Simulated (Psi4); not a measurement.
**BH₃Br (charge −1): field calculation**

BH₃Br, charge −1, SMILES [BH3-]Br, computed with SCS-OMP2/aug-cc-pVDZ, RHF, in an applied electric field (Psi4 1.11).

The geometry comes from this level: GFN2-xTB.

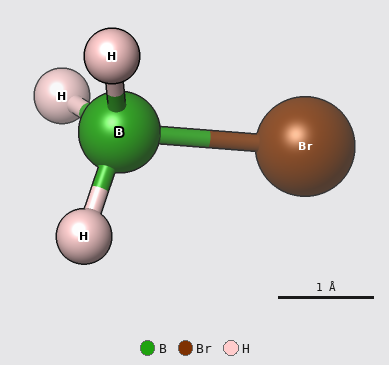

Fig. 1: The structure (ball-and-stick view, seen at a tilt). Bond lengths as drawn: B–Br 2.03 Å and B–H 1.21 Å.

**Results in brief**

- outcome: converged
- total energy: −2599.150086 hartree
- SCF energy: −2598.869575 hartree
- MP2 energy: −2599.151896 hartree
- correlation energy: −0.280511 hartree
- basis functions: 86
- HOMO of the SCF reference: −4.75 eV
- LUMO of the SCF reference: 4.32 eV
- hardware: 1 thread of AMD EPYC (Zen 3), 64 GiB of memory available, shared host
- wall time: 92 s
- peak memory: 0.48 GiB

**Notes**

Settings chosen away from the usual ones: damping_percentage set to 10.

**The input (bbrh3.dat)**
```
memory 1600 MB

molecule geom {
  -1 1
  B
  Br 1 R2
  H 1 R3 2 A3
  H 1 R4 3 A4 2 D4
  H 1 R5 3 A5 4 D5

  R2 = 2.0263
  R3 = 1.211303
  A3 = 107.56148
  R4 = 1.21133
  A4 = 111.32226
  D4 = 117.58168
  R5 = 1.211325
  A5 = 111.30144
  D5 = 124.8385
  symmetry c1
  no_reorient
  no_com
}

set {
  mp2_type           conv
  perturb_h          true
  perturb_with       dipole
  perturb_dipole     [0.0, 0.001, 0.0]
  damping_percentage 10
  maxiter            50
}

e_tot, wfn = energy('scs-omp2/aug-cc-pVDZ', return_wfn=True)
```

Launch command:
```bash
psi4 -i bbrh3.dat -o bbrh3.out -n 1
```

**Log**
```
Psi4 1.11 release

   => Loading Basis Set <=

    Name: AUG-CC-PVDZ
    Role: ORBITAL
    Keyword: BASIS

         ---------------------------------------------------------
                                   SCF
                              RHF Reference
                        1 Threads,   1525 MiB Core
         ---------------------------------------------------------

  ==> Geometry <==

    Molecular point group: c1
    Full point group: C1

    Geometry (in Angstrom), charge = -1, multiplicity = 1:

       Center              X                  Y                   Z               Mass
    ------------   -----------------  -----------------  -----------------  -----------------
         B           -0.000001676578    -0.000000927636    -1.708506186327    11.009305360000
         BR          -0.000001676578    -0.000000927636     0.317793813673    78.918337600000
         H           -0.000001676578     1.154847764828    -2.073991419027     1.007825032230
         H           -1.000173751884    -0.577572890671    -2.073727785078     1.007825032230
         H            1.000325028578    -0.577192101716    -2.073889665894     1.007825032230

  Running in c1 symmetry.

  Rotational constants: A =      4.18021  B =      0.30580  C =      0.30580 [cm^-1]
  Rotational constants: A = 125319.53206  B =   9167.70710  C =   9167.56887 [MHz]
  Nuclear repulsion =   73.969294701510137

  Charge       = -1
  Multiplicity = 1
  Electrons    = 44
  Nalpha       = 22
  Nbeta        = 22

  ==> Algorithm <==

  SCF Algorithm Type is PK.
  DIIS enabled.
  MOM disabled.
  Fractional occupation disabled.
  Guess Type is SAD.
  Energy threshold   = 1.00e-08
  Density threshold  = 1.00e-08
  Integral threshold = 1.00e-12

  ==> Primary Basis <==

  Basis Set: AUG-CC-PVDZ
    Blend: AUG-CC-PVDZ
    Number of shells: 38
    Number of basis functions: 86
    Number of Cartesian functions: 91
    Spherical Harmonics?: true
    Max angular momentum: 2

  ==> Integral Setup <==

  Using in-core PK algorithm.
   Calculation information:
      Number of atoms:                   5
      Number of AO shells:              38
      Number of primitives:            139
      Number of atomic orbitals:        91
      Number of basis functions:        86

      Integral cutoff                 1.00e-12
      Number of threads:                 1

  Performing in-core PK
  Using 13998822 doubles for integral storage.
  We computed 274908 shell quartets total.
  Whereas there are 274911 unique shell quartets.

  ==> DiskJK: Disk-Based J/K Matrices <==

    J tasked:                  Yes
    K tasked:                  Yes
    wK tasked:                  No
    Memory [MiB]:             1144
    Schwarz Cutoff:          1E-12

  Perturbing V by 0.001000 mu(y).
  Minimum eigenvalue in the overlap matrix is 9.2236657793E-05.
  Reciprocal condition number of the overlap matrix is 1.1279544275E-05.
    Using symmetric orthogonalization.

  ==> Pre-Iterations <==

  SCF Guess: Superposition of Atomic Densities via on-the-fly atomic UHF (no occupation information).

   -------------------------
    Irrep   Nso     Nmo
   -------------------------
     A         86      86
   -------------------------
    Total      86      86
   -------------------------

  ==> Iterations <==

                        Total Energy        Delta E     RMS |[F,P]|

   @RHF iter SAD: -2596.62087047543037   -2.59662e+03   0.00000e+00
   @RHF iter   1: -2598.72023754178144   -2.09937e+00   6.80050e-03 ADIIS/DIIS
   @RHF iter   2: -2598.85262569581619   -1.32388e-01   2.35450e-03 ADIIS/DIIS/DAMP=10%
   @RHF iter   3: -2598.64279148466630    2.09834e-01   2.51503e-04 ADIIS/DIIS/DAMP=10%
   @RHF iter   4: -2598.86212870905865   -2.19337e-01   1.28546e-04 ADIIS/DIIS/DAMP=10%
   @RHF iter   5: -2598.86185186935154    2.76840e-04   1.95734e-05 DIIS/DAMP=10%
   @RHF iter   6: -2598.86806301110846   -6.21114e-03   3.57066e-06 DIIS/DAMP=10%
   @RHF iter   7: -2598.86980649914221   -1.74349e-03   9.97481e-07 DIIS/DAMP=10%
   @RHF iter   8: -2598.86952173330474    2.84766e-04   1.74943e-07 DIIS/DAMP=10%
   @RHF iter   9: -2598.86956615378085   -4.44205e-05   5.22824e-08 DIIS/DAMP=10%
   @RHF iter  10: -2598.86957603862402   -9.88484e-06   6.20510e-09 DIIS/DAMP=10%
   @RHF iter  11: -2598.86957535996589    6.78658e-07   3.33368e-09 DIIS/DAMP=10%
   @RHF iter  12: -2598.86957502498080    3.34985e-07   9.52154e-10 DIIS/DAMP=10%
   @RHF iter  13: -2598.86957498157244    4.34084e-08   2.47096e-10 DIIS/DAMP=10%
   @RHF iter  14: -2598.86957501600546   -3.44330e-08   5.90961e-11 DIIS/DAMP=10%
   @RHF iter  15: -2598.86957503897247   -2.29670e-08   1.05447e-11 DIIS/DAMP=10%
   @RHF iter  16: -2598.86957503458098    4.39150e-09   8.44012e-12 DIIS/DAMP=10%
  Energy and wave function converged.

  ==> Post-Iterations <==

    Orbital Energies [Eh]
    ---------------------

    Doubly Occupied:

       1A   -489.829765     2A    -64.966691     3A    -58.322993
       4A    -58.322577     5A    -58.322577     6A     -9.618027
       7A     -7.369960     8A     -7.228282     9A     -7.224560
      10A     -7.224559    11A     -2.964259    12A     -2.962525
      13A     -2.962523    14A     -2.958383    15A     -2.958383
      16A     -0.783046    17A     -0.480795    18A     -0.273755
      19A     -0.273353    20A     -0.238456    21A     -0.174846
      22A     -0.174644

    Virtual:

      23A      0.158897    24A      0.164828    25A      0.170892
      26A      0.178212    27A      0.226378    28A      0.229920
      29A      0.241179    30A      0.297135    31A      0.297159
      32A      0.317019    33A      0.379499    34A      0.418573
      35A      0.420532    36A      0.463020    37A      0.480163
      38A      0.480340    39A      0.539199    40A      0.555089
      41A      0.556579    42A      0.586944    43A      0.587145
      44A      0.595001    45A      0.637846    46A      0.688283
      47A      0.699458    48A      0.699487    49A      0.771084
      50A      0.771843    51A      0.777625    52A      0.778308
      53A      0.812613    54A      0.812987    55A      0.830226
      56A      0.875586    57A      1.044230    58A      1.045003
      59A      1.055512    60A      1.160807    61A      1.179025
      62A      1.179052    63A      1.207565    64A      1.328704
      65A      1.329177    66A      1.337424    67A      1.449305
      68A      1.449350    69A      1.460682    70A      1.505492
      71A      1.505585    72A      1.589153    73A      1.589321
      74A      1.812689    75A      1.829322    76A      1.954450
      77A      1.954921    78A      2.058527    79A      2.258250
      80A      2.258679    81A      2.401625    82A      2.621675
      83A      2.622058    84A      2.768241    85A      2.769089
      86A      2.857898

    Final Occupation by Irrep:
              A
    DOCC [    22 ]
    NA   [    22 ]
    NB   [    22 ]

  @RHF Final Energy: -2598.86957503458098

   => Energetics <=

    Nuclear Repulsion Energy =             73.9692947015101367
    One-Electron Energy =               -3774.4078221012009635
    Two-Electron Energy =                1101.5689523651099080
    Total Energy =                      -2598.8695750345809756

Computation Completed

Properties will be evaluated at   0.000000,   0.000000,   0.000000 [a0]

Properties computed using the SCF density matrix

 Multipole Moments:

 ------------------------------------------------------------------------------------
     Multipole            Electronic (a.u.)      Nuclear  (a.u.)        Total (a.u.)
 ------------------------------------------------------------------------------------

 L = 1.  Multiply by 2.5417464519 to convert [e a0] to [Debye]
 Dipole X            :         -0.0001958            0.0001560           -0.0000398
 Dipole Y            :         -0.0438001            0.0000863           -0.0437138
 Dipole Z            :          8.3932905           -6.8811662            1.5121243
 Magnitude           :                                                    1.5127561

 ------------------------------------------------------------------------------------

	total time  =         15 seconds =       0.25 minutes
 MINTS: Wrapper to libmints.

   Calculation information:
      Number of threads:                 1
      Number of atoms:                   5
      Number of AO shells:              38
      Number of SO shells:              38
      Number of primitives:            139
      Number of atomic orbitals:        91
      Number of basis functions:        86

      Number of irreps:                  1
      Integral cutoff                 1.00e-12
      Number of functions per irrep: [  86 ]

 OEINTS: Overlap, kinetic, potential, dipole, and quadrupole integrals
         stored in file 35.

      Computing two-electron integrals...done
      Computed 5197053 non-zero two-electron integrals.
        Stored in file 33.

  Module OCC Options:
  ----------------------------------------------------------------------------
  ACTIVE                        => (empty)
  BASIS_RELATIVISTIC            => (empty)
  BENCH                         => (empty)
  CACHELEVEL                    => (empty)
  CCL_ENERGY                    => (empty)
  CC_MAXITER                    => (empty)
  CC_TYPE                       => (empty)
  CEPA_OS_SCALE                 => (empty)
  CEPA_SOS_SCALE                => (empty)
  CEPA_SS_SCALE                 => (empty)
  CEPA_TYPE                     => (empty)
  CI_TYPE                       => (empty)
  CUBEPROP_BASIS_FUNCTIONS      => (empty)
  CUBEPROP_FILEPATH             => (empty)
  CUBEPROP_ISOCONTOUR_THRESHOLD => (empty)
  CUBEPROP_ORBITALS             => (empty)
  CUBEPROP_TASKS                => (empty)
  CUBIC_BASIS_TOLERANCE         => (empty)
  CUBIC_BLOCK_MAX_POINTS        => (empty)
  CUBIC_GRID_OVERAGE            => (empty)
  CUBIC_GRID_SPACING            => (empty)
  CUTOFF                        => (empty)
  DDX                           => (empty)
  DEBUG                         => (empty)
  DERTYPE                       => (empty)
  DF_BASIS_CC                   => (empty)
  DIE_IF_NOT_CONVERGED          => (empty)
  DIIS_MAX_VECS                 => (empty)
  DIIS_MIN_VECS                 => (empty)
  DKH_ORDER                     => (empty)
  DOCC                          => (empty)
  DO_DIIS                       => (empty)
  DO_LEVEL_SHIFT                => (empty)
  DO_SCS                        => (empty)
  DO_SOS                        => (empty)
  E3_SCALE                      => (empty)
  EA_POLES                      => (empty)
  EKT_EA                        => (empty)
  EKT_IP                        => (empty)
  EP_EA_POLES                   => (empty)
  EP_IP_POLES                   => (empty)
  EP_MAXITER                    => (empty)
  EXTERNAL_POTENTIAL_SYMMETRY   => (empty)
  E_CONVERGENCE                 => 1e-06           !
  FREEZE_CORE                   => (empty)
  FREEZE_CORE_POLICY            => (empty)
  FROZEN_DOCC                   => (empty)
  FROZEN_UOCC                   => (empty)
  INTEGRAL_PACKAGE              => (empty)
  IP_POLES                      => (empty)
  LEVEL_SHIFT                   => (empty)
  LITERAL_CFOUR                 => (empty)
  LS_THC_BASIS_TOLERANCE        => (empty)
  LS_THC_DF                     => (empty)
  LS_THC_PRUNING_SCHEME         => (empty)
  LS_THC_RADIAL_POINTS          => (empty)
  LS_THC_SPHERICAL_POINTS       => (empty)
  LS_THC_S_EPSILON              => (empty)
  LS_THC_WEIGHTS_TOLERANCE      => (empty)
  MAT_NUM_COLUMN_PRINT          => (empty)
  MAX_MOGRAD_CONVERGENCE        => (empty)
  MAX_RADIAL_MOMENT             => (empty)
  MBIS_D_CONVERGENCE            => (empty)
  MBIS_MAXITER                  => (empty)
  MBIS_PRUNING_SCHEME           => (empty)
  MBIS_RADIAL_POINTS            => (empty)
  MBIS_SPHERICAL_POINTS         => (empty)
  MOGRAD_DAMPING                => (empty)
  MOLDEN_WITH_VIRTUAL           => (empty)
  MO_MAXITER                    => (empty)
  MO_READ                       => (empty)
  MO_STEP_MAX                   => (empty)
  MO_WRITE                      => (empty)
  MP2_OS_SCALE                  => (empty)
  MP2_SOS_SCALE                 => (empty)
  MP2_SOS_SCALE2                => (empty)
  MP2_SS_SCALE                  => (empty)
  MP2_TYPE                      => CONV            !
  MP_TYPE                       => (empty)
  NAT_ORBS                      => (empty)
  NUM_FROZEN_DOCC               => (empty)
  NUM_FROZEN_UOCC               => (empty)
  NUM_GPUS                      => (empty)
  OCC_ORBS_PRINT                => (empty)
  OEPROP                        => (empty)
  OPT_METHOD                    => (empty)
  ORBITAL_OPTIMIZER_PACKAGE     => (empty)
  ORB_OPT                       => TRUE            !
  ORB_RESP_SOLVER               => (empty)
  ORTH_TYPE                     => (empty)
  OS_SCALE                      => (empty)
  PARENT_SYMMETRY               => (empty)
  PCG_BETA_TYPE                 => (empty)
  PCG_CONVERGENCE               => (empty)
  PCG_MAXITER                   => (empty)
  PCM                           => (empty)
  PE                            => (empty)
  PRINT                         => (empty)
  PRINT_NOONS                   => (empty)
  PROPERTIES                    => (empty)
  PROPERTIES_ORIGIN             => (empty)
  PUREAM                        => (empty)
  QC_MODULE                     => (empty)
  RAS1                          => (empty)
  RAS2                          => (empty)
  RAS3                          => (empty)
  RAS4                          => (empty)
  RELATIVISTIC                  => (empty)
  RELAXED                       => (empty)
  REMP_A                        => (empty)
  RESTRICTED_DOCC               => (empty)
  RESTRICTED_UOCC               => (empty)
  RMS_MOGRAD_CONVERGENCE        => (empty)
  R_CONVERGENCE                 => (empty)
  SCF_TYPE                      => (empty)
  SCREENING                     => (empty)
  SCS_TYPE                      => (empty)
  SOCC                          => (empty)
  SOS_TYPE                      => (empty)
  SPIN_SCALE_TYPE               => SCS             !
  SS_SCALE                      => (empty)
  SYMMETRIZE                    => (empty)
  TPDM_ABCD_TYPE                => (empty)
  WFN                           => (empty)
  WFN_TYPE                      => OMP2            !
  WRITER_FILE_LABEL             => (empty)
  ZORA_BASIS_TOLERANCE          => (empty)
  ZORA_NR_DEBUG                 => (empty)
  ZORA_PRUNING_SCHEME           => (empty)
  ZORA_RADIAL_POINTS            => (empty)
  ZORA_SPHERICAL_POINTS         => (empty)

 ==============================================================================
 ==============================================================================
 ==============================================================================

                             OMP2 (OO-MP2)

 ==============================================================================
 ==============================================================================
 ==============================================================================

	For this energy convergence, default RMS orbital gradient is:     3.16e-07
	For this energy convergence, default MAX orbital gradient is:     2.00e-06
	MO spaces per irreps...

	IRREP   FC    OCC   VIR  FV
	==============================
	   A     0    22    64    0
	==============================

	Memory is   1600 MB
	Cost of iabc is     40 MB
	Cost of abcd is    128 MB
	Switching to the incore algorithm for iabc..
	Switching to the incore algorithm for abcd..

	Computing MP2 energy using SCF MOs (Canonical MP2)...
	==============================================================================
	Nuclear Repulsion Energy (a.u.)    :    73.96929470151014
	SCF Energy (a.u.)                  : -2598.86957503458098
	REF Energy (a.u.)                  : -2598.86957503500344
	Alpha-Alpha Contribution (a.u.)    :    -0.03443948411745
	Alpha-Beta Contribution (a.u.)     :    -0.21344245230182
	Beta-Beta Contribution (a.u.)      :    -0.03443948411745
	Scaled_SS Correlation Energy (a.u.):    -0.02295965607830
	Scaled_OS Correlation Energy (a.u.):    -0.25613094276218
	SCS-MP2 Total Energy (a.u.)        : -2599.14866563384430
	SOS-MP2 Total Energy (a.u.)        : -2599.14705022299586
	SCSN-MP2 Total Energy (a.u.)       : -2598.99080201909692
	SCS-MP2-VDW Total Energy (a.u.)    : -2599.17722085806736
	SOS-PI-MP2 Total Energy (a.u.)     : -2599.16839446822587
	MP2 Correlation Energy (a.u.)      :    -0.28232142053672
	MP2 Total Energy (a.u.)            : -2599.15189645554028
	==============================================================================

	Number of independent-pairs: 1408

 ==============================================================================
 ================ Performing OMP2 iterations... ===============================
 ==============================================================================
	            Minimizing MP2-L Functional
	            ---------------------------
 Iter       E_total           DE           RMS MO Grad      MAX MO Grad      RMS T2
 ----    ---------------    ----------     -----------      -----------     ----------
   1     -2599.1536831421     -1.79e-03       5.60e-04         6.33e-03        4.28e-06
   2     -2599.1539392880     -2.56e-04       2.60e-04         2.67e-03        9.45e-07
   3     -2599.1540203312     -8.10e-05       1.00e-04         8.70e-04        7.85e-07
   4     -2599.1538690936      1.51e-04       1.61e-05         1.74e-04        1.62e-07
   5     -2599.1540161521     -1.47e-04       1.54e-05         1.98e-04        3.54e-08
   6     -2599.1539891311      2.70e-05       1.98e-06         2.21e-05        2.63e-08
   7     -2599.1540036011     -1.45e-05       1.73e-06         2.59e-05        5.85e-09
   8     -2599.1540024749      1.13e-06       2.97e-07         3.12e-06        3.73e-09
   9     -2599.1540045616     -2.09e-06       1.78e-07         2.31e-06        7.00e-10
  10     -2599.1540043506      2.11e-07       3.69e-08         6.37e-07        3.11e-10

 ==============================================================================
 ======================== OMP2 ITERATIONS ARE CONVERGED =======================
 ==============================================================================

	Computing MP2 energy using optimized MOs...
	==============================================================================
	Nuclear Repulsion Energy (a.u.)    :    73.96929470151014
	SCF Energy (a.u.)                  : -2598.86957503458098
	REF Energy (a.u.)                  : -2598.86736133136628
	Alpha-Alpha Contribution (a.u.)    :    -0.03533488456778
	Alpha-Beta Contribution (a.u.)     :    -0.21597342678440
	Beta-Beta Contribution (a.u.)      :    -0.03533488456778
	Scaled_SS Correlation Energy (a.u.):    -0.02355658971185
	Scaled_OS Correlation Energy (a.u.):    -0.25916811214128
	SCS-MP2 Total Energy (a.u.)        : -2599.15008603321940
	SOS-MP2 Total Energy (a.u.)        : -2599.12652944350748
	SCSN-MP2 Total Energy (a.u.)       : -2598.99174012504454
	SCS-MP2-VDW Total Energy (a.u.)    : -2599.17914220221792
	SOS-PI-MP2 Total Energy (a.u.)     : -2599.16972412886435
	MP2 Correlation Energy (a.u.)      :    -0.28664319591995
	MP2 Total Energy (a.u.)            : -2599.15400452728636
	==============================================================================

	==============================================================================
	================ OMP2 FINAL RESULTS ==========================================
	==============================================================================
	Nuclear Repulsion Energy (a.u.)    :    73.96929470151014
	SCF Energy (a.u.)                  : -2598.86957503458098
	REF Energy (a.u.)                  : -2598.86736133136628
	SCS-OMP2 Total Energy (a.u.)       : -2599.15008603321940
	SOS-OMP2 Total Energy (a.u.)       : -2599.12652944350748
	OMP2 Correlation Energy (a.u.)     :    -0.28442931602103
	Eomp2 - Eref (a.u.)                :    -0.28664301923573
	OMP2 Total Energy (a.u.)           : -2599.15400435060201
	==============================================================================

	total time  =         66 seconds =       1.10 minutes

    Psi4 run time: 0:01:28.32
```

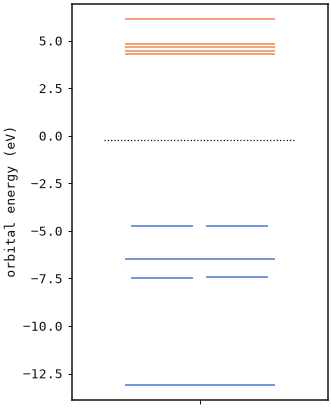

Fig. 2: Orbital energies near the frontier (SCF reference); the dotted line parts filled from empty levels, and levels within 0.02 eV of each other stand side by side. Highest filled −4.75 eV, lowest empty 4.32 eV, 9.07 eV apart.
